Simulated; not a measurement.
**Run report: W, geometry relaxation**

The run: geometry relaxation of W (Fm-3m, 1 atom in the cell). Method and program: DFT, PBE, PAW with the program's default frozen-core files, scalar-relativistic, no spin polarisation.

The structure was built on a prototype by a generator; it need not be a known phase. It belongs to a series of runs on one base structure; here: cell relaxed at zero pressure. Figures and captions count atoms from 1; the log counts them from 0 in places.

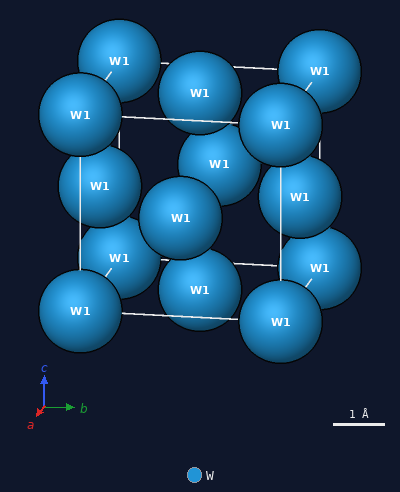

The starting structure (spheres-only view of the cell 4 times as large as that of the calculation, set on its symmetry axes, seen slightly off an axis; atoms are numbered from 1 in the order of the input).

**Input**
```yaml
crystal:
  lattice:
    - [0.0, 2.0060235071, 2.0060235071]
    - [2.0060235071, 0.0, 2.0060235071]
    - [2.0060235071, 2.0060235071, 0.0]
  atoms:
    - { symbol: W, position: [0.0, 0.0, 0.0] }
kpoints:
  mp_grid: { grid: [17, 17, 17] }
scf:
  occupations: { method: fermi_dirac, width: 0.08 }
hamiltonian:
  xc: pbe
  pseudopotentials: { kind: paw }
output:
  forces: true
  stress: true
  write_density: true
  write_potential: true
  elf: true
  volumetric_format: npy
relax:
  f_tol: 0.005
  max_steps: 40
  cell: {}
```

Run as:
```bash
dft run input.yaml --threads 1 --pin off --max-ram 3584MiB --backend cpu --events-out ev --progress --plain --runs-dir out
```

**Output**
```
Engine: dft, aarch64-unknown-linux-gnu
Pseudopotentials: kind: paw
Pseudopotential: W, paw, valence charge 14, recommended cutoff 420 eV (normal), W.paw
Functional definition: PBE
  parameter kappa = 0.804
  parameter beta = 0.06672455060314922
  exchange = pbe_x(kappa = kappa, mu = beta*pi^2/3)
  correlation = pbe_c(beta = beta)
Crystal: 1 atoms, lattice volume = 16.145 Å³
Basis set: ecut = 420 eV, 331 PW (Γ), exchange–correlation on 40×40×40 points (8 copies of the dense FFT grid, shifted against one another)
Bands: 11, of which v1, the nominal top of the filled ones, is band 7 counted from 1 (6 counted from 0)
Symmetry: 48 space group operations
Space group: Fm-3m (ITA 225), of the structure as read, at distance tolerance 2.5e-5 Å
k-points: 165 of 4913
Non-local potential: W, projectors of the file, l = 0: 3, l = 1: 2, l = 2: 2, l = 3: 1
PAW form: soft (Blöchl's): semilocal exchange-correlation on the pseudo side does not see the compensation charge
PAW one-centre angular grid: W, 590 points (default); XC on 64 Gauss nodes
Initial density: superposition of atomic densities (neutral atoms: chi_scale 0, normalization atom), corrected by the library's trained network
Initial wavefunctions: pseudopotential atomic-orbital guess
Functional: x = pbe(κ = 0.804, μ = 0.2195149727645171), c = pbe(β = 0.06672455060314922)
SCF iter   1: F=—  HF=-10384.346129 eV  |F-HF|=—  |Δ(HF+E_count)|=         —  Δρ=2.93e-3  dr2=1.28e-3  ethr=1.77e-3  ⟨swp⟩=5.0  Hψ=9685  notcnv=0
preconditioner: auto → none  [metal: Δε(μ)=0.004 eV  Ē_g=8.661 eV  σ=0.080 eV  W_gap=0.01  n_scr=0 (ndim 8)  ℏωp=22.6 eV  f_vac=0.000  D(μ)=1.33/eV (n_scr^D=14)]
SCF iter   2: F=—  HF=-10384.345464 eV  |F-HF|=—  |Δ(HF+E_count)|=   6.66e-4  Δρ=9.29e-4  dr2=6.45e-5  ethr=9.13e-6  ⟨swp⟩=2.3  Hψ=3626  notcnv=0
SCF iter   3: F=—  HF=-10384.345482 eV  |F-HF|=—  |Δ(HF+E_count)|=   1.88e-5  Δρ=3.06e-4  dr2=3.92e-6  ethr=4.61e-7  ⟨swp⟩=2.7  Hψ=2744  notcnv=0
iter 4 did not close the SCF: its close was put off for the readings that it lacked (scf_convergence_deferred on its scf_iter line)
SCF iter   4: F=-10384.345487 eV  HF=-10384.345487 eV  |F-HF|=4.85e-8  |Δ(HF+E_count)|=   4.60e-6  Δρ=2.66e-5  dr2=6.07e-8  ethr=2.80e-8  ⟨swp⟩=2.6  Hψ=2932  notcnv=0
iter 5 did not close the SCF: its close was put off for the readings that it lacked (scf_convergence_deferred on its scf_iter line)
SCF iter   5: F=-10384.345487 eV  HF=-10384.345487 eV  |F-HF|=3.80e-10  |Δ(HF+E_count)|=   3.06e-8  Δρ=4.05e-6  dr2=5.86e-10  ethr=4.34e-10  ⟨swp⟩=2.0  Hψ=2926  notcnv=0
SCF iter   6: F=-10384.345487 eV  HF=-10384.345487 eV  |F-HF|=1.27e-11  |Δ(HF+E_count)|=  4.71e-10  Δρ=5.06e-7  dr2=1.91e-11  ethr=4.19e-12  ⟨swp⟩=4.2  Hψ=8838  notcnv=0
SCF 1 converged in 6 iterations: F = -10384.345487 eV  dr2 = 1.91e-11
  greatest PAW one-centre occupation: 1.000 electrons in one spin orbital (limit 2), on the W atom at site 0 (counted from 0), in its partial waves of l = 0
relax step   1: F+E_penalty+E_count = -10384.34548688 eV  Δ(F+E_penalty+E_count) = +0.000e0 eV  max|allowed force component| = 0.000e0 eV/Å  Δτ_max = 0.0000 Å  P = +5.612 GPa  Ω = 16.145 Å³  (6 SCF iters, dr2 threshold 1.00e-7 eV, accepted)
Crystal: 1 atoms, lattice volume = 17.369 Å³
Initial density: handed on by an earlier stage of this run
Initial wavefunctions: those handed on with the density
iter 1 solved again at ethr=4.73e-6 eV; its pass at ethr=3.10e-3 eV (dr2=6.62e-4 eV) is discarded
SCF iter   1: F=—  HF=-10384.310244 eV  |F-HF|=—  |Δ(HF+E_count)|=         —  Δρ=2.56e-3  dr2=6.39e-4  ethr=4.73e-6  ⟨swp⟩=2.0  Hψ=13576  notcnv=0
preconditioner: auto → none  [metal: Δε(μ)=0.018 eV  Ē_g=8.026 eV  σ=0.080 eV  W_gap=0.06  n_scr=0 (ndim 8)  ℏωp=21.8 eV  f_vac=0.000  D(μ)=1.40/eV (n_scr^D=14)]
SCF iter   2: F=—  HF=-10384.310190 eV  |F-HF|=—  |Δ(HF+E_count)|=   5.37e-5  Δρ=1.12e-3  dr2=8.47e-5  ethr=4.56e-6  ⟨swp⟩=2.7  Hψ=2888  notcnv=0
SCF iter   3: F=—  HF=-10384.310223 eV  |F-HF|=—  |Δ(HF+E_count)|=   3.33e-5  Δρ=2.67e-4  dr2=4.08e-6  ethr=6.05e-7  ⟨swp⟩=1.1  Hψ=1850  notcnv=0
SCF iter   4: F=-10384.310225 eV  HF=-10384.310225 eV  |F-HF|=1.81e-8  |Δ(HF+E_count)|=   2.18e-6  Δρ=2.50e-5  dr2=3.35e-8  ethr=7.14e-10  ⟨swp⟩=6.6  Hψ=10438  notcnv=0
SCF 2 converged in 4 iterations: F = -10384.310225 eV  dr2 = 3.35e-8
relax step   2: F+E_penalty+E_count = -10384.31022531 eV  Δ(F+E_penalty+E_count) = +3.526e-2 eV  max|allowed force component| = 0.000e0 eV/Å  Δτ_max = 0.0000 Å  P = -13.546 GPa  Ω = 17.369 Å³  energy of the carried Pulay correction = -4.906e-4 eV  (4 SCF iters, dr2 threshold 1.00e-7 eV, rejected (line search))
Crystal: 1 atoms, lattice volume = 16.485 Å³
iter 1 solved again at ethr=1.65e-6 eV; its pass at ethr=3.10e-3 eV (dr2=2.30e-4 eV) is discarded
SCF iter   1: F=—  HF=-10384.350737 eV  |F-HF|=—  |Δ(HF+E_count)|=         —  Δρ=1.79e-3  dr2=2.76e-4  ethr=1.65e-6  ⟨swp⟩=2.5  Hψ=13299  notcnv=0
preconditioner: auto → none  [metal: Δε(μ)=0.020 eV  Ē_g=8.472 eV  σ=0.080 eV  W_gap=0.06  n_scr=0 (ndim 8)  ℏωp=22.4 eV  f_vac=0.000  D(μ)=1.37/eV (n_scr^D=14)]
SCF iter   2: F=—  HF=-10384.350718 eV  |F-HF|=—  |Δ(HF+E_count)|=   1.86e-5  Δρ=7.97e-4  dr2=4.00e-5  ethr=1.65e-6  ⟨swp⟩=2.6  Hψ=2930  notcnv=0
SCF iter   3: F=—  HF=-10384.350731 eV  |F-HF|=—  |Δ(HF+E_count)|=   1.21e-5  Δρ=1.69e-4  dr2=1.50e-6  ethr=2.86e-7  ⟨swp⟩=1.2  Hψ=1898  notcnv=0
SCF iter   4: F=—  HF=-10384.350731 eV  |F-HF|=—  |Δ(HF+E_count)|=   1.28e-7  Δρ=1.75e-5  dr2=1.48e-8  ethr=1.07e-8  ⟨swp⟩=2.4  Hψ=2643  notcnv=0
SCF iter   5: F=—  HF=-10384.350731 eV  |F-HF|=—  |Δ(HF+E_count)|=   8.46e-9  Δρ=1.22e-6  dr2=1.71e-10  ethr=1.06e-10  ⟨swp⟩=1.8  Hψ=2354  notcnv=0
SCF iter   6: F=-10384.350731 eV  HF=-10384.350731 eV  |F-HF|=1.82e-12  |Δ(HF+E_count)|=  3.27e-11  Δρ=8.70e-8  dr2=4.47e-13  ethr=1.00e-12  ⟨swp⟩=6.1  Hψ=7348  notcnv=0
SCF 3 converged in 6 iterations: F = -10384.350731 eV  dr2 = 4.47e-13
relax step   3: F+E_penalty+E_count = -10384.35073070 eV  Δ(F+E_penalty+E_count) = -5.244e-3 eV  max|allowed force component| = 0.000e0 eV/Å  Δτ_max = 0.0000 Å  P = -0.438 GPa  Ω = 16.485 Å³  energy of the carried Pulay correction = -1.401e-4 eV  (6 SCF iters, accepted)
Crystal: 1 atoms, lattice volume = 16.460 Å³
iter 1 solved again at ethr=4.58e-9 eV; its pass at ethr=3.10e-3 eV (dr2=6.41e-7 eV) is discarded
SCF iter   1: F=—  HF=-10384.350778 eV  |F-HF|=—  |Δ(HF+E_count)|=         —  Δρ=5.49e-5  dr2=2.85e-7  ethr=4.58e-9  ⟨swp⟩=2.2  Hψ=11918  notcnv=0
preconditioner: auto → none  [metal: Δε(μ)=0.019 eV  Ē_g=8.488 eV  σ=0.080 eV  W_gap=0.06  n_scr=0 (ndim 8)  ℏωp=22.4 eV  f_vac=0.000  D(μ)=1.37/eV (n_scr^D=14)]
SCF iter   2: F=-10384.350776 eV  HF=-10384.350776 eV  |F-HF|=1.22e-8  |Δ(HF+E_count)|=   1.31e-6  Δρ=2.34e-5  dr2=3.38e-8  ethr=7.14e-10  ⟨swp⟩=6.0  Hψ=10096  notcnv=0
SCF 4 converged in 2 iterations: F = -10384.350776 eV  dr2 = 3.38e-8
relax step   4: F+E_penalty+E_count = -10384.35077621 eV  Δ(F+E_penalty+E_count) = -4.551e-5 eV  max|allowed force component| = 0.000e0 eV/Å  Δτ_max = 0.0000 Å  P = -0.012 GPa  Ω = 16.460 Å³  energy of the carried Pulay correction = -1.298e-4 eV  (2 SCF iters, dr2 threshold 1.00e-7 eV, accepted)
Initial wavefunctions: pseudopotential atomic-orbital guess (no wavefunctions were taken with the density)
iter 1 solved again at ethr=3.05e-8 eV; its pass at ethr=3.10e-3 eV (dr2=4.26e-6 eV) is discarded
SCF iter   1: F=—  HF=-10384.350896 eV  |F-HF|=—  |Δ(HF+E_count)|=         —  Δρ=1.79e-4  dr2=2.19e-7  ethr=3.05e-8  ⟨swp⟩=3.0  Hψ=14810  notcnv=0
SCF iter   2: F=—  HF=-10384.350901 eV  |F-HF|=—  |Δ(HF+E_count)|=   5.12e-6  Δρ=8.94e-5  dr2=5.25e-8  ethr=1.56e-9  ⟨swp⟩=1.0  Hψ=1818  notcnv=0
SCF iter   3: F=—  HF=-10384.350903 eV  |F-HF|=—  |Δ(HF+E_count)|=   1.84e-6  Δρ=1.76e-6  dr2=8.11e-11  ethr=3.75e-10  ⟨swp⟩=1.2  Hψ=2007  notcnv=0
SCF iter   4: F=-10384.350903 eV  HF=-10384.350903 eV  |F-HF|=9.09e-12  |Δ(HF+E_count)|=  3.73e-10  Δρ=6.94e-8  dr2=6.12e-13  ethr=1.00e-12  ⟨swp⟩=6.5  Hψ=8084  notcnv=0
SCF 5 converged in 4 iterations: F = -10384.350903 eV  dr2 = 6.12e-13
relax step   5: F+E_penalty+E_count = -10384.35090325 eV  Δ(F+E_penalty+E_count) = -1.270e-4 eV  max|allowed force component| = 0.000e0 eV/Å  Δτ_max = 0.0000 Å  P = -0.013 GPa  Ω = 16.460 Å³  stress off target by 1.31e-2 GPa  SCF on the basis re-selected at this cell (its energy is not comparable with the rows above)  (4 SCF iters)
```

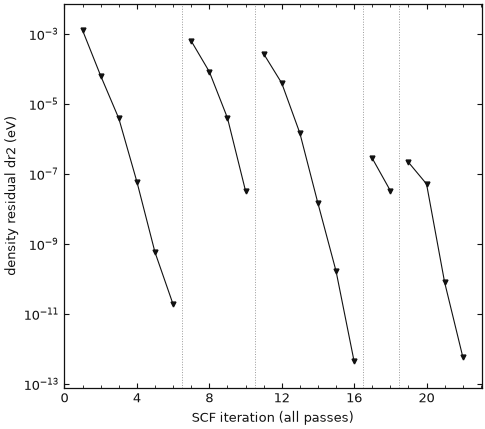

Convergence of the self-consistent field: density residual dr2 against the SCF iteration. The dotted lines part the SCF passes of the relaxation: geometry steps, rejected trials and re-solves on a re-selected basis. The 5 passes take 2 to 6 iterations each, 22 in all.

```
basis re-selected at this cell: Δ(F+E_penalty+E_count) = -1.270e-4 eV, ΔP = -0.001 GPa vs the last step (what re-selecting the basis moved, of the pressure what is left beyond the Pulay correction that the steps carried, after the strain that the cell walked since its last selection, with what the two solves' SCF thresholds leave and, on support functions, any second-order correction that the steps lacked; it is no measure of the basis error at this ecutwfc). This SCF's stress stands 1.31e-2 GPa from its target on what of the cell is left free (relax.cell.stress_tol is 5.00e-2 GPa) and its largest allowed force component is 0.00e0 eV/Å (relax.f_tol is 5.00e-3 eV/Å): within both
SCF converged after 4 iterations
Free energy (F): -10384.350903 eV
Harris-Foulkes:  -10384.350903 eV  (|F-HF|=9.09e-12)
Internal energy: -10384.322888 eV  (E = F + TS)
E sigma→0 (E₀):  -10384.336896 eV
Entropy (-TS):   -0.028015 eV (-28.015 meV/atom)
Fermi energy:    21.221677 eV
--- Per-component energies (eV) ---
  E_band       = -92.902561
  E_kinetic    = 449.025731
  E_local      = -626.191055  (includes V_loc(G=0)·N_el)
  E_nonlocal   = 0.709438
  E_hartree    = 223.275589
  E_xc         = -266.441955
  E_vxc        = -238.142865  (∫ρ·V_xc dr)
  E_paw        = -8562.415478  (= ΣΔE_a)
  E_vpaw       = -124.854951  (= ΣTr[D̂ρ^β])
  E_aug_tail   = -0.000056  (compensation charges beyond the density's cutoff)
  E_ewald      = -1602.285102
  E_smearing   = -0.028015  (= −TS)
  E_closure    = 0.000000  (closes the sum)
  Σ components = -10384.350903   (vs F -10384.350903, Δ=0.00e0)
--- Forces (eV/Å), atoms counted from 1 ---
  atom   1  W     -0.00000000     0.00000000     0.00000000
  max |Σ_I F_I| component: 2.88e-32 eV/Å
--- Stress (GPa, compression-positive) ---
       -0.013129      -0.000000      -0.000000
       -0.000000      -0.013129      -0.000000
       -0.000000      -0.000000      -0.013129
  P = ⅓ Tr σ = -0.0131 GPa (-0.131 kbar)
--- Band table (eV; the first three rows and the last of 165) ---
  k-point 0: bands = ["-52.3798", "-16.0536", "-16.0536", "-16.0536", "12.2487", "20.6568", "20.6568", "20.6568", "23.7721", "23.7721", "34.0001"]
  k-point 1: bands = ["-52.3763", "-16.0947", "-16.0589", "-16.0589", "12.4006", "20.5393", "20.7284", "20.7284", "23.7067", "23.7067", "34.3035"]
  k-point 2: bands = ["-52.3661", "-16.2113", "-16.0739", "-16.0739", "12.8381", "20.2412", "20.9114", "20.9114", "23.5655", "23.5655", "35.1020"]
  k-point 164: bands = ["-52.2401", "-16.8366", "-16.7661", "-16.4721", "17.5125", "18.9459", "19.4169", "22.5902", "26.8386", "30.7167", "32.2740"]
--- Relaxed structure (4 steps of the walk, 3 accepted, 1 SCFs on fresh bases) ---
  F+E_penalty+E_count = -10384.35090325 eV   max|allowed force component| = 0.000e0 eV/Å   (the final SCF, on the basis selected at the relaxed cell)
  cell:  # Å, volume = 16.4601 Å³
    - [-3.5508437205446878e-34, 2.018990896316249, 2.018990896316249]
    - [2.018990896316249, -2.6591409445468124e-34, 2.018990896316249]
    - [2.018990896316249, 2.018990896316249, -2.165533113980626e-34]
  atoms:
    - { symbol: W, position: [0.0, 0.0, 0.0] }
```

**File rho_z.tsv**
```
# z_ang	rho[e/angstrom^3]
# format = dft-planar-average/11
# lattice	-0.000000000	2.018990896	2.018990896
# lattice	2.018990896	-0.000000000	2.018990896
# lattice	2.018990896	2.018990896	-0.000000000
# sites	1
# site	74	0.000000000	0.000000000	0.000000000
0.000000	1.496329e0
0.142764	1.472130e0
0.285528	1.389011e0
0.428293	1.232948e0
0.571057	1.016536e0
0.713821	7.833710e-1
0.856585	5.822979e-1
0.999350	4.410796e-1
1.142114	3.601304e-1
1.284878	3.231733e-1
1.427642	3.131239e-1
1.570406	3.231733e-1
1.713171	3.601304e-1
1.855935	4.410796e-1
1.998699	5.822979e-1
2.141463	7.833710e-1
2.284227	1.016536e0
2.426992	1.232948e0
2.569756	1.389011e0
2.712520	1.472130e0
```

**Trajectory as extended XYZ (Å, eV, eV/Å), 5 frames, from step=1 to step=5**
```
1
Lattice="0.0000 2.0060 2.0060 2.0060 0.0000 2.0060 2.0060 2.0060 0.0000" Properties=species:S:1:pos:R:3:forces:R:3 step=1 energy=-10384.34549 pressure_GPa=5.61
W     0.0000    0.0000    0.0000    0.0000   0.0000   0.0000
1
Lattice="0.0000 2.0555 2.0555 2.0555 0.0000 2.0555 2.0555 2.0555 0.0000" Properties=species:S:1:pos:R:3:forces:R:3 step=2 energy=-10384.31022 pressure_GPa=-13.55 accepted=F
W     0.0000    0.0000    0.0000    0.0000   0.0000   0.0000
1
Lattice="0.0000 2.0200 2.0200 2.0200 0.0000 2.0200 2.0200 2.0200 0.0000" Properties=species:S:1:pos:R:3:forces:R:3 step=3 energy=-10384.35073 pressure_GPa=-0.44
W     0.0000    0.0000    0.0000    0.0000   0.0000   0.0000
1
Lattice="0.0000 2.0190 2.0190 2.0190 0.0000 2.0190 2.0190 2.0190 0.0000" Properties=species:S:1:pos:R:3:forces:R:3 step=4 energy=-10384.35078 pressure_GPa=-0.01
W     0.0000    0.0000    0.0000    0.0000   0.0000   0.0000
1
Lattice="0.0000 2.0190 2.0190 2.0190 0.0000 2.0190 2.0190 2.0190 0.0000" Properties=species:S:1:pos:R:3:forces:R:3 step=5 energy=-10384.35090 pressure_GPa=-0.01
W     0.0000    0.0000    0.0000    0.0000   0.0000   0.0000
```

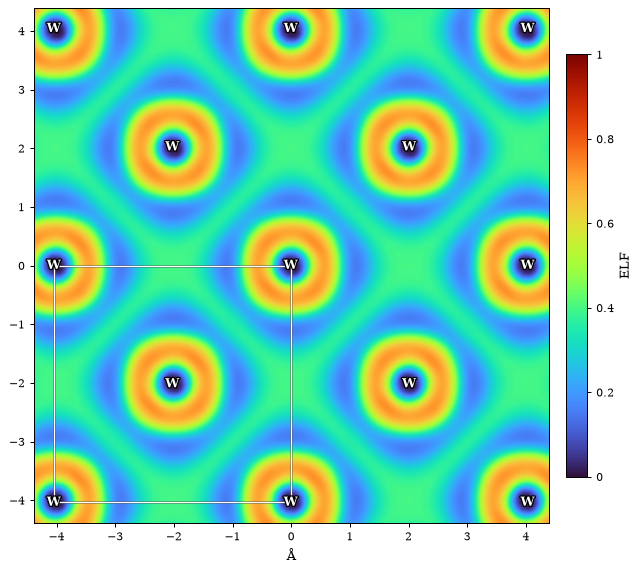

Electron localisation function on the (100) plane of the conventional cell. Atoms in the plane: W. W–W (2.86 Å): the ELF is about 0.35 at the midpoint (nearly free electrons, as in a simple metal). The strong features right at W lie inside the PAW spheres (semicore, d or f shells) and say nothing about bonding. In a PAW calculation such maps are meaningful between the atoms, not at the nuclei.

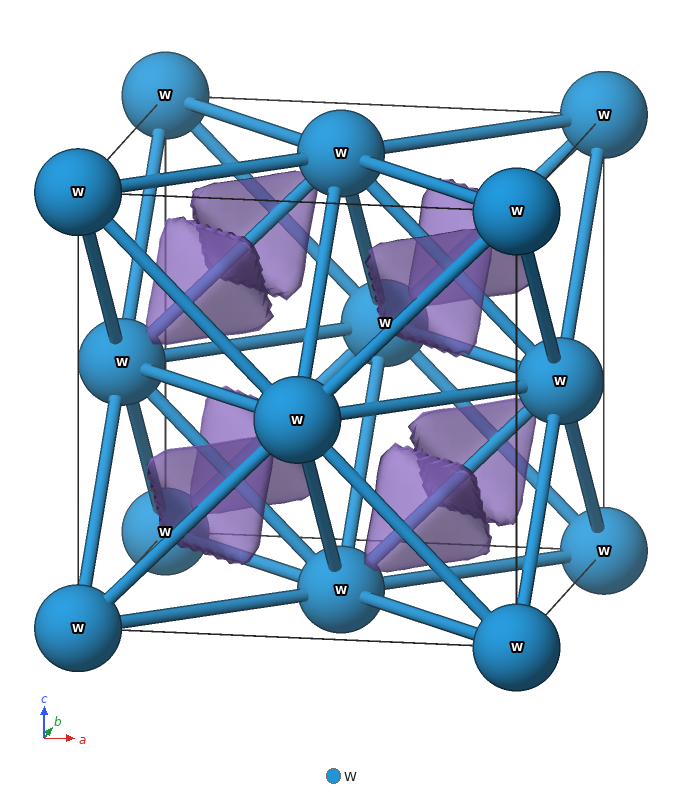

Isosurface of the electron localisation function at 0.45 (purple), seen slightly off an axis. Core shells and regions of very low density are left out. Sticks mark near contacts. The outline is the cell set on symmetry axes. Values along the shortest contacts: W–W (2.86 Å): the ELF is about 0.35 at the midpoint, as expected for nearly free electrons, as in a simple metal.

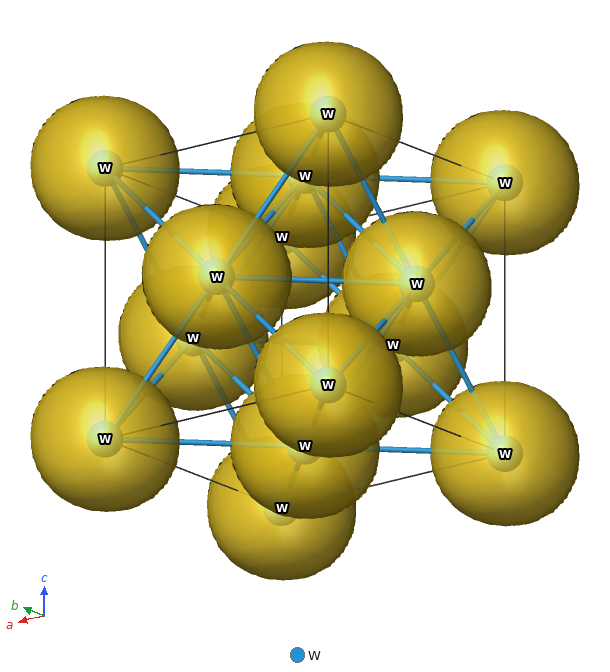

Isosurface of the valence electron density at 0.6 e/Å³ (yellow), seen at an oblique angle. Sticks mark near contacts. The outline is the cell set on symmetry axes. At this value the density breaks into separate islands; it holds about 70 % of the electrons treated as valence (semicore included). It is pinched off along the W–W (2.86 Å) contacts. On the grid the lowest density along these lines, outside the cores, is 0.35 e/Å³ (W–W, 2.86 Å).

**Key numbers**

- outcome: converged
- space group (tolerance 0.01 Å): Fm-3m (225)
- electrons treated: 14
- free energy: −10384.3509 eV
- Fermi energy: 21.222 eV
- pressure: −0.01 GPa
- final volume: 16.46 Å³
- largest force (length of the vector) at the end: under 0.001 eV/Å
- final cell: a = 2.855 Å, b = 2.855 Å, c = 2.855 Å, α = 60.00°, β = 60.00°, γ = 60.00°
- hardware: 1 thread of Arm Neoverse V1, 24 GiB of memory available, shared host
- wall time: 9.1 s
- peak memory: 0.3 GiB

**Remarks**

Spin–orbit coupling is left out, which matters for W.
